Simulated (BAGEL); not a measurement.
# RI-MP2/6-31G(d) (density fitting with cc-pvqz-jkfit, spherical functions) run of CHF3O3S (triflic acid)

Aim: the energy change on altering one bond length of CHF3O3S (triflic acid) at RI-MP2/6-31G* (density fitting with cc-pvqz-jkfit, spherical functions), from 2 runs. 

The calculation is run with BAGEL 1.2.2.

2 further runs of the same task are left out: 2 that didn't finish.

## 1. The system as given

CHF3O3S: 9 atoms, total charge 0, spin state singlet. As SMILES, `O=S(=O)(O)C(F)(F)F`. The coordinates come from a PBE0-D4/def2-TZVP relaxation. This is one conformer, not always the lowest.

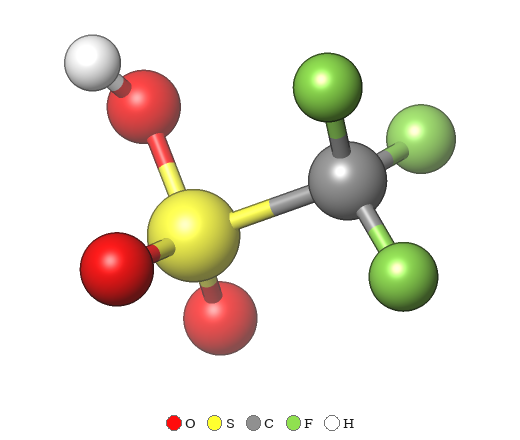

Viewed from a chosen angle; oxygen red, sulfur yellow, carbon grey, fluorine green, hydrogen white.

## 2. The energy at RI-MP2/6-31G(d) (density fitting with cc-pvqz-jkfit, spherical functions)

The input, calc.json:

```json
{ "bagel": [

{
  "title": "molecule",
  "basis": "6-31gs.json",
  "df_basis": "cc-pvqz-jkfit",
  "angstrom": true,
  "geometry": [
    { "atom": "O", "xyz": [    1.462890,   -0.581870,    0.985740 ] },
    { "atom": "S", "xyz": [    0.298500,   -0.778940,    0.194370 ] },
    { "atom": "O", "xyz": [    0.144480,   -1.837650,   -0.729970 ] },
    { "atom": "O", "xyz": [   -0.972740,   -0.777950,    1.128120 ] },
    { "atom": "C", "xyz": [    0.003130,    0.796730,   -0.725230 ] },
    { "atom": "F", "xyz": [   -0.076560,    1.801740,    0.138180 ] },
    { "atom": "F", "xyz": [    1.014380,    1.004120,   -1.547510 ] },
    { "atom": "F", "xyz": [   -1.120920,    0.723830,   -1.412290 ] },
    { "atom": "H", "xyz": [   -0.753170,   -0.350000,    1.968590 ] }
  ]
},
{
  "title": "hf"
},
{
  "title": "mp2",
  "ncore": 12
}

]}
```

The basis set 6-31G* is read from a file made from the Basis Set Exchange's data (not shown).

Command:

```bash
$ BAGEL_NUM_THREADS=1 BAGEL calc.json > calc.out
```

The program printed:

```text
* using 1 threads per process

  ===============================================================
  ===============================================================

  *** Geometry ***

  { "atom" : "O", "xyz" : [      2.764461,     -1.099575,      1.862779 ] },
  { "atom" : "S", "xyz" : [      0.564083,     -1.471983,      0.367306 ] },
  { "atom" : "O", "xyz" : [      0.273028,     -3.472655,     -1.379443 ] },
  { "atom" : "O", "xyz" : [     -1.838212,     -1.470112,      2.131838 ] },
  { "atom" : "C", "xyz" : [      0.005915,      1.505601,     -1.370486 ] },
  { "atom" : "F", "xyz" : [     -0.144677,      3.404795,      0.261122 ] },
  { "atom" : "F", "xyz" : [      1.916900,      1.897512,     -2.924370 ] },
  { "atom" : "F", "xyz" : [     -2.118232,      1.367840,     -2.668841 ] },
  { "atom" : "H", "xyz" : [     -1.423285,     -0.661404,      3.720096 ] },

  Number of auxiliary basis functions:      941

  Since a DF basis is specified, we compute 2- and 3-index integrals:
    o Being stored without compression. Storage requirement is 0.105 GB

  Number of basis functions:      118
  Number of electrons      :       74

    * METHOD: MOLECULE                             1.45

  *** RHF ***

  === Nuclear Repulsion ===
   572.2655299842

      * DIIS with orbital gradients will be used.

  === RHF iteration (6-31gs.json) ===
      0       -958.13667912          0.02585584           0.49
      1       -958.42051709          0.02028528           0.49
      2       -958.75748381          0.00136672           0.58
      3       -958.75986811          0.00061327           0.48
      4       -958.76032280          0.00013515           0.50
      5       -958.76035057          0.00003591           0.52
      6       -958.76035338          0.00001235           0.52
      7       -958.76035371          0.00000348           0.52
      8       -958.76035372          0.00000182           0.52
      9       -958.76035372          0.00000038           0.56
     10       -958.76035372          0.00000018           0.50
     11       -958.76035372          0.00000006           0.49
     12       -958.76035372          0.00000002           0.50
     13       -958.76035372          0.00000001           0.50
    * SCF iteration converged.

    * Permanent dipole moment:
           (    0.568864,    -0.801105,    -0.787711) a.u.

    * METHOD: HF                                   7.97

  *** RHF ***

  === Nuclear Repulsion ===
   572.2655299842

      * DIIS with orbital gradients will be used.

  === RHF iteration (6-31gs.json) ===
      0       -958.76035372          0.00000000           0.51
    * SCF iteration converged.

    * Permanent dipole moment:
           (    0.568864,    -0.801105,    -0.787711) a.u.

  === DF-MP2 calculation ===

    * freezing 12 orbitals
    * 3-index integral transformation done
    * assembly done

      MP2 correlation energy:   -1.3021733081      0.42

      MP2 total energy:       -960.0625270318

    * METHOD: MP2                                  1.50

  ===============================================================
```

Run time: 12 s. Hardware: 1 thread of AMD EPYC 7R43 (Zen 3), shared host; peak memory 0.34 GiB.

## 3. The distorted shape, same level

The input, input.json:

```json
{ "bagel" : [

{
  "title" : "molecule",
  "basis" : "6-31gs.json",
  "df_basis" : "cc-pvqz-jkfit",
  "angstrom" : true,
  "geometry" : [
    { "atom" : "O", "xyz" : [       1.551503,      -1.054580,       1.261625 ] },
    { "atom" : "S", "xyz" : [       0.387113,      -1.251650,       0.470255 ] },
    { "atom" : "O", "xyz" : [       0.233093,      -2.310360,      -0.454085 ] },
    { "atom" : "O", "xyz" : [      -0.884127,      -1.250660,       1.404005 ] },
    { "atom" : "C", "xyz" : [       0.003130,       0.796730,      -0.725230 ] },
    { "atom" : "F", "xyz" : [      -0.076560,       1.801740,       0.138180 ] },
    { "atom" : "F", "xyz" : [       1.014380,       1.004120,      -1.547510 ] },
    { "atom" : "F", "xyz" : [      -1.120920,       0.723830,      -1.412290 ] },
    { "atom" : "H", "xyz" : [      -0.664557,      -0.822710,       2.244475 ] }
  ]
},

{
  "title" : "hf",
  "charge" : 0
},

{
  "title" : "mp2",
  "charge" : 0,
  "ncore" : 12
}

]}
```

The basis set 6-31G* is read from a file made from the Basis Set Exchange's data (not shown).

Command:

```bash
$ BAGEL_NUM_THREADS=1 BAGEL input.json > input.out
```

The program printed:

```text
* using 1 threads per process

  ===============================================================
  ===============================================================

  *** Geometry ***

  { "atom" : "O", "xyz" : [      2.931916,     -1.992867,      2.384126 ] },
  { "atom" : "S", "xyz" : [      0.731538,     -2.365276,      0.888653 ] },
  { "atom" : "O", "xyz" : [      0.440482,     -4.365948,     -0.858096 ] },
  { "atom" : "O", "xyz" : [     -1.670758,     -2.363405,      2.653185 ] },
  { "atom" : "C", "xyz" : [      0.005915,      1.505601,     -1.370486 ] },
  { "atom" : "F", "xyz" : [     -0.144677,      3.404795,      0.261122 ] },
  { "atom" : "F", "xyz" : [      1.916900,      1.897512,     -2.924370 ] },
  { "atom" : "F", "xyz" : [     -2.118232,      1.367840,     -2.668841 ] },
  { "atom" : "H", "xyz" : [     -1.255831,     -1.554697,      4.241443 ] },

  Number of auxiliary basis functions:      941

  Since a DF basis is specified, we compute 2- and 3-index integrals:
    o Being stored without compression. Storage requirement is 0.105 GB

  Number of basis functions:      118
  Number of electrons      :       74

    * METHOD: MOLECULE                             1.18

  *** RHF ***

  === Nuclear Repulsion ===
   532.6705477464

      * DIIS with orbital gradients will be used.

  === RHF iteration (6-31gs.json) ===
      0       -958.07453117          0.02527076           0.42
      1       -958.33950262          0.02004941           0.40
      2       -958.68264049          0.00142553           0.37
      3       -958.68535149          0.00065829           0.38
      4       -958.68593728          0.00015442           0.42
      5       -958.68597646          0.00004666           0.51
      6       -958.68598072          0.00001702           0.51
      7       -958.68598133          0.00000576           0.53
      8       -958.68598137          0.00000214           0.45
      9       -958.68598138          0.00000088           0.46
     10       -958.68598138          0.00000036           0.46
     11       -958.68598138          0.00000014           0.54
     12       -958.68598138          0.00000006           0.49
     13       -958.68598138          0.00000002           0.48
     14       -958.68598138          0.00000001           0.50
    * SCF iteration converged.

    * Permanent dipole moment:
           (    0.553031,    -0.768306,    -0.801514) a.u.

    * METHOD: HF                                   7.58

  *** RHF ***

  === Nuclear Repulsion ===
   532.6705477464

      * DIIS with orbital gradients will be used.

  === RHF iteration (6-31gs.json) ===
      0       -958.68598138          0.00000000           0.50
    * SCF iteration converged.

    * Permanent dipole moment:
           (    0.553031,    -0.768306,    -0.801514) a.u.

  === DF-MP2 calculation ===

    * freezing 12 orbitals
    * 3-index integral transformation done
    * assembly done

      MP2 correlation energy:   -1.3245304016      0.40

      MP2 total energy:       -960.0105117836

    * METHOD: MP2                                  1.47

  ===============================================================
```

It took 11 s on 1 thread of AMD EPYC 7R43 (Zen 3), shared host; peak memory 0.34 GiB.

## 4. What came out

Level: RI-MP2/6-31G* (density fitting with cc-pvqz-jkfit, spherical functions), 12 core orbitals frozen.

| quantity | value |
| --- | --- |
| first shape: total energy | -960.06253 Eh |
| first shape: correlation energy (12 core orbitals frozen) | -1302.2 mEh |
| distorted shape: total energy | -960.01051 Eh |
| distorted shape: correlation energy (12 core orbitals frozen) | -1324.5 mEh |
| energy change with the S2–C5 bond stretched from 1.848 to 2.403 Å | 1.415 eV |

With the S2–C5 bond stretched from 1.848 to 2.403 Å the energy rises by 1.42 eV (33 kcal/mol). The first shape isn't relaxed at this level, so the change isn't measured from a minimum.
